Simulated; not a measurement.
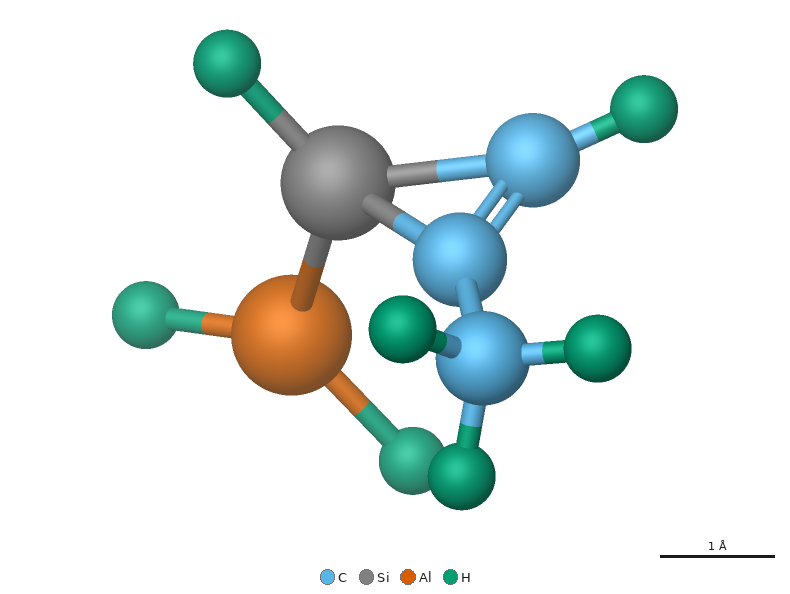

The structure as it stands in the input.

Input file:

```yaml
crystal:
  periodic: [false, false, false]
  atoms:
    - {symbol: C, position_ang: [-1.543044, 0.884980, 1.199743]}
    - {symbol: C, position_ang: [-0.201283, 0.521300, 0.702098]}
    - {symbol: C, position_ang: [0.971066, 0.119899, 1.143705]}
    - {symbol: Si, position_ang: [1.008846, 0.317086, -0.683118]}
    - {symbol: Al, position_ang: [0.868674, -1.654961, -2.092032]}
    - {symbol: H, position_ang: [-1.614732, 0.783415, 2.286108]}
    - {symbol: H, position_ang: [-1.782230, 1.916329, 0.927132]}
    - {symbol: H, position_ang: [-2.305492, 0.253029, 0.736175]}
    - {symbol: H, position_ang: [1.435967, -0.113671, 2.093809]}
    - {symbol: H, position_ang: [1.637551, 1.565289, -1.213107]}
    - {symbol: H, position_ang: [0.185361, -2.954248, -1.481635]}
    - {symbol: H, position_ang: [1.416313, -1.693649, -3.584978]}
basis:
  gaussian: {orbitals: def2-SVP}
hamiltonian: {xc: {name: r2SCAN}, dispersion: d4}
md: {timestep: 2 fs, n_steps: 30, ensemble: nvt_langevin, temperature: 500, initial_velocities: maxwell_boltzmann, friction: 0.01, seed: 596}
```

Command:

```sh
dft run in.yaml --threads 4 --pin off --events-out ev --progress --plain --max-ram 10444MiB
```

What the program printed (its end):

```
mean field -17686.47318482 eV, -649.9659012201 hartree, gradient 1.4e-5 eV, S^2 0.000000; 1 other end points of the search recorded, 0 dependent functions left out
the calculation of the forces begins
reference -17686.47319845 eV, -649.9659017210 hartree; 26, 26 occupied and 87, 87 virtual orbitals, 1269 factors
md step    30: t =    60.00 fs  T =   431.0 K  F+E_penalty+E_count = -17686.54058198 eV  E_kin = 0.668587 eV  (30 SCF iters, 5 dispersion substeps)
Total energy: -17686.54059562 eV, -649.9683785211 hartree
Atom 0 at    -1.501383     0.981163     1.288239 Å, force     0.852394    -1.717456    -0.583062 eV/Å
Atom 1 at    -0.193728     0.397134     0.841059 Å, force    -2.273946     0.929066     0.104452 eV/Å
Atom 2 at     0.975907    -0.049599     1.188984 Å, force     1.492965    -0.252011     0.505441 eV/Å
Atom 3 at     0.878198     0.379944    -0.636408 Å, force     0.783773    -0.164424    -0.984376 eV/Å
Atom 4 at     0.806882    -1.446718    -2.208505 Å, force    -0.017648    -0.485969     1.145611 eV/Å
Atom 5 at    -1.577266     1.133908     2.339641 Å, force    -0.067573     0.240887     1.274602 eV/Å
Atom 6 at    -1.619501     1.872418     0.738214 Å, force    -0.204979     1.765854    -0.565519 eV/Å
Atom 7 at    -2.342411     0.377686     0.945753 Å, force    -0.220727    -0.501397    -0.009328 eV/Å
Atom 8 at     1.578907    -0.229318     2.097694 Å, force    -0.265301    -0.129964    -0.289270 eV/Å
Atom 9 at     1.476003     1.683234    -1.064337 Å, force     0.006930     0.262418     0.196837 eV/Å
Atom 10 at     0.162525    -2.582509    -1.177562 Å, force     0.183019     0.101663    -0.897059 eV/Å
Atom 11 at     1.528413    -1.623259    -3.628662 Å, force    -0.268908    -0.048667     0.101672 eV/Å
Dipole moment:    -0.245453     0.132324     0.043749 e Å
```

Self-consistency was reached.

The calculation behind this (12 atoms in its input) took 33 s on 4 threads of Intel Xeon 6975P-C. The host was shared, and the program was a development build.
